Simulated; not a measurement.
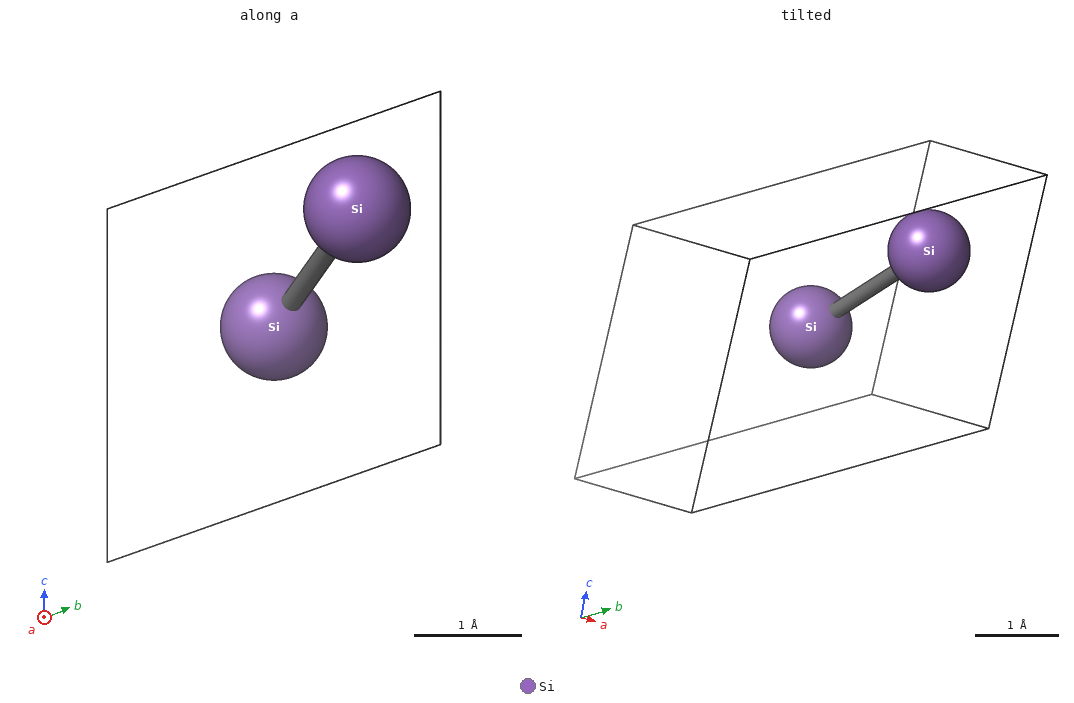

Ball-and-stick representation of a periodic structure, projected along the a axis and slightly off an axis. The lines enclose the simulation cell; boundary atoms appear with their images.

The input file of the run:
```yaml
crystal:
  lattice:
    - [0.0, 2.715, 2.715]
    - [2.715, 0.0, 2.715]
    - [2.715, 2.715, 0.0]
  atoms:
    - { symbol: Si, position: [0.5, 0.5, 0.5] }
    - { symbol: Si, position: [0.75, 0.75, 0.75] }
basis:
  ecutwfc: 600
  ecutrho_ratio: 5
kpoints:
  mp_grid: { grid: [14, 14, 14] }
hamiltonian:
  xc: lda
scf:
  occupations: { method: gaussian, width: 0.05 }
output:
  forces: true
  stress: true
  eigenvalues: true
```

Level of theory: DFT LDA, scalar-relativistic, plane waves, PAW. Settings were a kinetic-energy cutoff of 600 eV, 14×14×14 k-mesh, Gaussian smearing of 0.05 eV, no spin polarisation.

**Metal or not?**

A semiconductor at this level, with a gap of 0.47 eV on the k-mesh (the true edges may lie between mesh points, so the gap can be somewhat smaller).

**State the hydrostatic pressure.**

The computed pressure is -1.5 GPa (stretched: it would shrink).

The structure comes from the standard structure of this element. Earlier steps of the study may have refined or changed the cell and positions. A calculation with the program used it as input.

Timing: the LDA single point behind this (2 atoms in its input) took 1.9 s on 4 threads (processor not recorded). The program was a development build.
